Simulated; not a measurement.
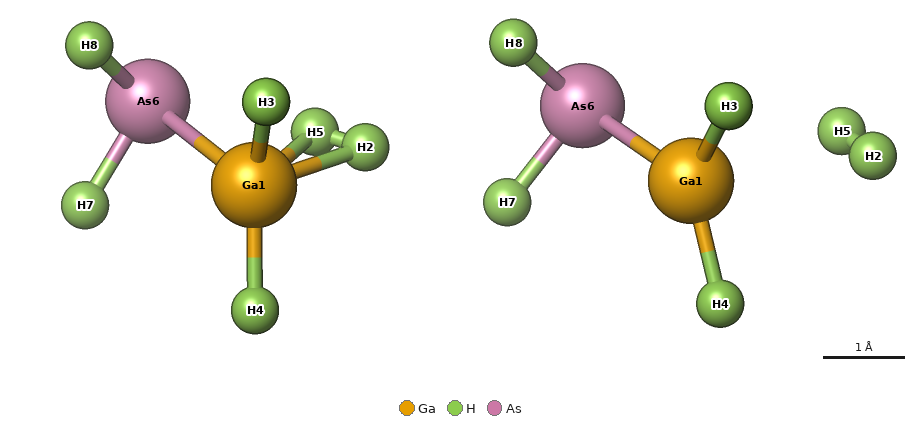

Two geometries of GaAsH6 (started from a transition state, displaced along its imaginary mode), drawn at one scale. One is the start of a relaxation, the other its converged end. The picture is a ball-and-stick view, seen at a tilt.

Theory: RKS PBE0-D4/def2-TZVP. Set-up: force threshold 0.005 eV/Å; at most 200 steps.

Question: Which one is relaxed?

Answer: The right one is the relaxed one. Over 11 accepted moves (12 points after the start) the energy falls by 90.0 kJ/mol. The largest force component goes from 2.5 to 0.0032 eV/Å. The line search rejected the trial step at point 4 of the run, counted from 0. H5 moves most after the best rigid fit: 0.83 Å. Largest moves by element: H 0.83 Å, As 0.34 Å, Ga 0.31 Å. Near-neighbour distances that change, for instance: H5–As6 2.181 → 3.255 Å, Ga1–H5 1.763 → 2.428 Å, Ga1–H2 1.841 → 2.433 Å, Ga1–As6 2.611 → 2.426 Å. Bonds break: Ga1–H2 (1.84 → 2.43 Å), Ga1–H5 (1.76 → 2.43 Å). Among the angles between lasting bonds that change: H3–Ga1–H4 135.2° → 121.2°, Ga1–As6–H7 82.3° → 92.1°, H3–Ga1–As6 110.5° → 119.4°.

Time and hardware: the PBE0-D4/def2-TZVP run behind this (8 atoms in its input) took 22 s of wall time on 4 threads (processor not recorded). The program was a development build.
